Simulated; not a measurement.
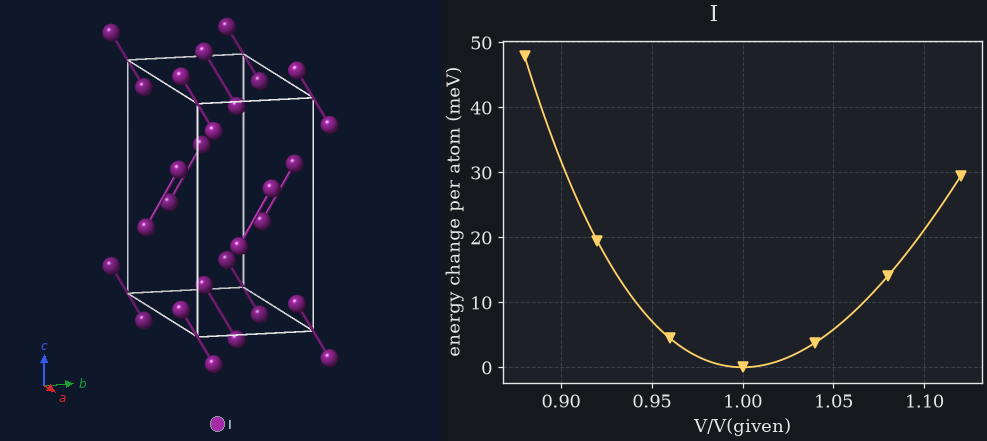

The plot gives the computed energy change per atom against V/V(given) for I, space group Cmce (No. 64). The conventional cell is drawn beside the plot.

The given structure:
```
I
1.0
     5.30323   -2.52836    0.00000
     5.30323    2.52836    0.00000
     0.00000    0.00000    9.95333
I
4
Direct
  0.85937 0.14063 0.12021
  0.64063 0.35937 0.62021
  0.14063 0.85937 0.87979
  0.35937 0.64063 0.37979
```

Computed with an electronic-structure code: plane-wave DFT, scalar-relativistic PAW made under PBE with cores redone for the functional, no dispersion; the given relaxed cell is scaled uniformly, energy at zero smearing counts from the unscaled cell, pressure at the given Fermi-Dirac smearing is positive in compression. Level: RPBE, no spin polarisation.

- wave cutoff: 420 eV
- smearing width: 0.05 eV
- k mesh: 7×7×3

V(given) is 66.73 Å³/atom.

From this curve and the settings, what does the calculation give for the pressure at the same points?

The pressure falls from 2.18 GPa at V/V(given) 0.88 to −1.05 GPa at 1.12, and changes sign near 1.00.

| V/V(given) | pressure (GPa) |
| --- | --- |
| 0.88 | 2.18 |
| 0.92 | 1.27 |
| 0.96 | 0.56 |
| 1.00 | 0.00 |
| 1.04 | −0.44 |
| 1.08 | −0.78 |
| 1.12 | −1.05 |

Keep in mind: bonds stretch with the cell, so the curve is stiffer than the relaxed crystal; no dispersion: the cell expands far past the measured one.

Timing: 7 timed runs behind this (RPBE equation of state; inputs of 4 atoms) took 8.5 to 13 s of wall time each (median 12 s), on 2 threads (processor not recorded). The program was a development build.
